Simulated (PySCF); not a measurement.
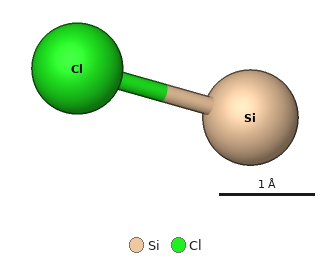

Fig. 1: The structure (ball-and-stick view, seen at a tilt). Bond lengths as drawn: Cl–Si 2.08 Å.

## Run report: SiCl, frequency calculation

The run: frequency calculation of SiCl, multiplicity 2. Method and program: UKS-based PBE, Si def2-TZVP, Cl def2-TZVP; non-relativistic Hamiltonian; density fitting (PySCF 2.14.0).

## Input file
```python
from pyscf import gto, scf, dft
mol = gto.M(atom='''
Si     0.000000    -0.000000    -1.158033
Cl     0.000000     0.000000     0.926487''',
    basis={'Si': 'def2-TZVP', 'Cl': 'def2-TZVP'},
    charge=0, spin=1)
mf = dft.UKS(mol, xc='PBE')
mf.grids.atom_grid = (75, 302)
aux = {'Si': 'def2-universal-JKFIT', 'Cl': 'def2-universal-JKFIT'}
mf = mf.density_fit(auxbasis=aux)
mf.conv_tol = 1e-09
mf.diis_space = 10
mf.max_cycle = 60
mf.verbose = 4
mf.kernel()
```

The script is an equivalent of the set-up of the self-consistent field. The run itself was carried out by a driver, which started from the orbitals of the step before it where there was one and computed the further properties.

Run on 2 threads of Arm Neoverse V2, 24 GiB of memory available, shared host.

Launch command:
```bash
OMP_NUM_THREADS=2 python axn.py task.json out
```

## Log
```
init E= -749.350462146941
  alpha nocc = 16  HOMO = -0.152143623860114  LUMO = -0.0977985972242088
  beta  nocc = 15  HOMO = -0.283801305559269  LUMO = -0.132446858752719
  HOMO = -0.15214362386  LUMO = -0.132446858753  gap/eV = 0.53598
cycle= 1 E= -749.350462146951  delta_E= -9.78e-12  |g|= 2.71e-06  |ddm|= 1.85e-05
  alpha nocc = 16  HOMO = -0.152144166822936  LUMO = -0.097799142822943
  beta  nocc = 15  HOMO = -0.283801634645433  LUMO = -0.132447401468024
  HOMO = -0.152144166823  LUMO = -0.132447401468  gap/eV = 0.53598
Extra cycle  E= -749.350462146953  delta_E= -2.27e-12  |g|= 4.39e-06  |ddm|= 1.88e-05
converged SCF energy = -749.350462146953  <S^2> = 0.7552452  2S+1 = 2.0052383
```

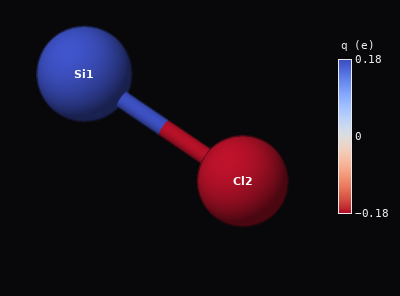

Fig. 2: Mulliken charges, as the colour of each atom (ball-and-stick view, seen at an oblique angle; atoms are numbered from 1 in the order of the input). By element: Si +0.18 and Cl −0.18 e.

## Summary

| quantity | value |
| --- | --- |
| outcome | converged |
| total energy | −749.350462 hartree |
| ⟨S²⟩ | 0.755 |
| zero-point energy | 0.001174 hartree |
| dipole moment | 0.72 D |
| wavenumbers, lowest and highest | 515 cm⁻¹ |
| wall time | 7.5 s (CPU time 14 s) |
| peak memory | 0.56 GiB |

## Remarks

Checks after the run noted: the SCF density has lower symmetry than the nuclear frame.
